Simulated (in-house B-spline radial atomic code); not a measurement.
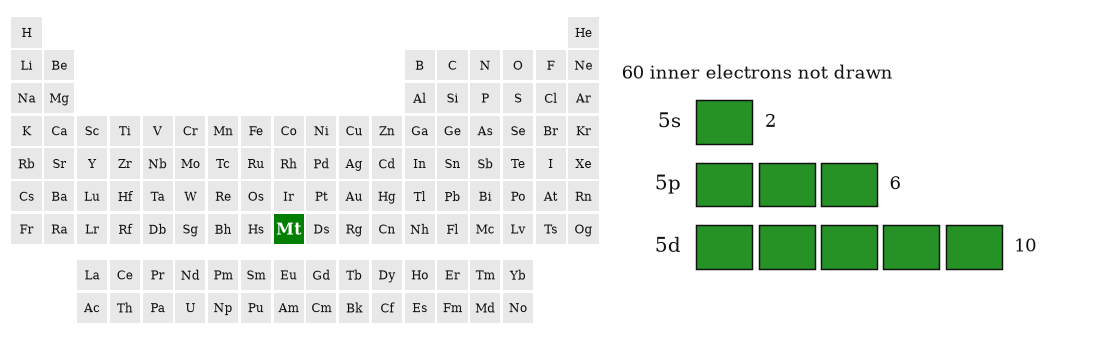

Left, the place of meitnerium in the periodic table; right, the outer shells of the closed core: a box for each of the 2l + 1 orbitals, shaded by the share of the shell that is filled, with the electron count at the right.

## Mt²⁹⁺: many-body perturbation calculation

System: Mt²⁹⁺, core [Xe] 4f14 5d10.
Method: configuration interaction of two valence electrons with many-body perturbation theory for the core (screened one- and two-electron correlation potentials), Breit and QED, no-pair Dirac, B-spline basis (in-house B-spline radial atomic code).

The input:
```
basis_form = 3
Z = 109
core_configuration = [Xe] 4f14 5d10
rms_radius = 6.019619753085271
mass_number = 277
speed_of_light = 137.035999084
box_radius = 2.903
lmax = 6
intervals = 56
virtual_cutoff = 23762.0
```

Hardware: 1 CPU thread, shared host.

Launched within a batch (the task file carries these settings):
```bash
python <driver script> task.json out
```

The program writes its results to a structured record and prints no log; tables and figures of this report are taken from that record.

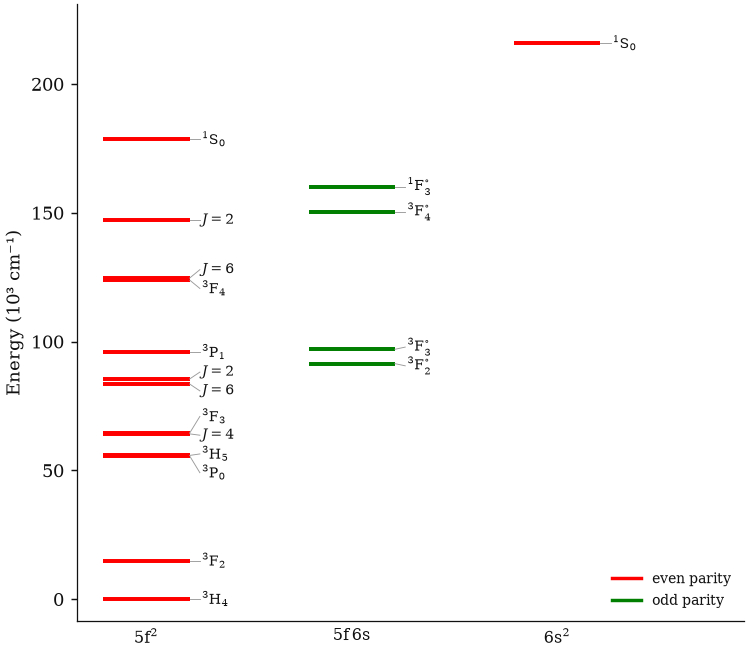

Levels of Mt XXX (Mt²⁹⁺), two electrons outside the core [Xe] 4f¹⁴ 5d¹⁰. CI+MBPT: configuration interaction in the frozen-core Dirac–Hartree–Fock potential with screened core-valence correlation, Breit and QED terms; computed with a B-spline radial code. The lowest level is 5f² ³H₄. The first excited level, 5f² ³F₂, lies at 14,900 cm⁻¹. The lowest level of opposite parity, 5f 6s ³F°₂, is at 91,400 cm⁻¹. The ionisation energy is 773.4 eV, against 769.0 eV from CI without core-valence correlation.

| Level | E (cm⁻¹) |
| --- | --- |
| 5f² ³H₄ | 0 |
| 5f² ³F₂ | 14,880 |
| 5f² ³P₀ | 55,660 |
| 5f² ³H₅ | 55,780 |
| 5f² J = 4 (even, mixed, level 5) | 64,160 |
| 5f² ³F₃ | 64,410 |
| 5f² J = 6 (even, mixed, level 7) | 83,540 |
| 5f² J = 2 (even, mixed, level 8) | 85,450 |
| 5f 6s ³F°₂ | 91,430 |
| 5f² ³P₁ | 95,890 |
| 5f 6s ³F°₃ | 96,990 |
| 5f² ³F₄ | 123,900 |
| 5f² J = 6 (even, mixed, level 13) | 124,600 |
| 5f² J = 2 (even, mixed, level 14) | 147,100 |
| 5f 6s ³F°₄ | 150,400 |
| 5f 6s ¹F°₃ | 160,200 |

Results in brief:

- outcome: converged
- wall time: 1.8 min
